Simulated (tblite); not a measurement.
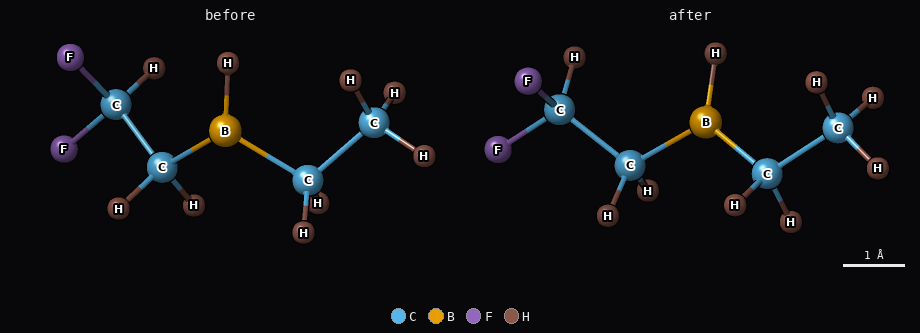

The structure of C4H9BF2 before (left) and after (right) a relaxation, at one scale.

A ball-and-stick model, seen from a free direction.

Theory: GFN2-xTB geometry optimisation, gas phase (tblite 0.8.0). 

Question: What changed between the two?

Answer: The atom that moves furthest after the best rigid fit is an H atom (1.33 Å). Largest moves by element: H 1.33 Å, B 0.82 Å, F 0.62 Å, C 0.37 Å. Among the contacts that change: C–F 1.407 → 1.362 Å, C–H 1.131 → 1.092 Å, B–C 1.600 → 1.570 Å, C–F 1.385 → 1.358 Å. Among the angles between lasting bonds that change: C–C–B 108.0° → 116.3°, C–C–F 104.7° → 111.3°, C–B–C 113.2° → 119.2°. Among other motions, groups turn about B–C by about 50°, C–C by about 25°. Over 113 geometry steps the energy falls by 57.4 kJ/mol. The run took 0.95 s on 1 thread of Arm Neoverse N1 (shared host).
